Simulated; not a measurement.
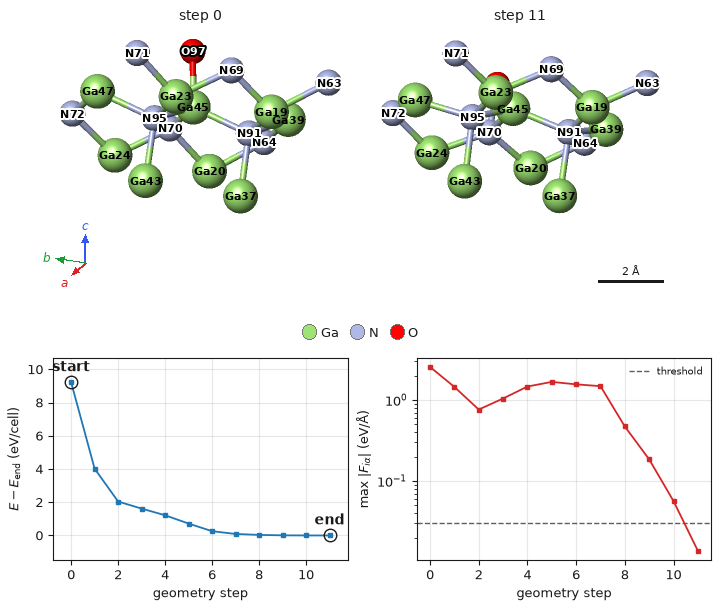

First and last geometry of a relaxation of a slab of composition Ga$_{48}$N$_{48}$O, with the history of the run. Style: ball-and-stick. Shown: the atoms within 5.0 Å of the atom that moves most (axes of the cell of the calculation, outlined in the plane, without the vacuum (origin shifted)), from a free direction.

The calculation used an electronic-structure code, DFT, PBEsol, PAW, plane waves. Set-up: plane-wave cutoff 420 eV; k-point mesh 2 × 2 × 1; no spin polarisation; atoms relaxed in a fixed cell; force threshold 0.03 eV/Å; at most 80 steps.

What do the curves and the structures tell?

Answer. It converged. The largest move relative to the layer's centre is that of O97, 1.35 Å at 61° to the normal (−c side). Largest moves by element: O 1.35 Å, Ga 0.34 Å, N 0.15 Å. The lattice vectors keep their values. Near-neighbour distances that change, for instance: N70–O97 2.648 → 1.502 Å, Ga24–N72 2.009 → 1.870 Å, Ga47–N72 1.954 → 1.815 Å, Ga19–N63 2.019 → 1.883 Å. Bond angles that change, for instance: Ga20–N70–Ga24 108.9° → 120.1°, Ga37–N91–Ga39 111.3° → 100.4°, Ga43–N95–Ga47 107.6° → 100.4°. The energy falls by 9.223 eV per cell of the calculation in 11 geometry steps. The largest force component goes from 2.6 to 0.014 eV/Å.
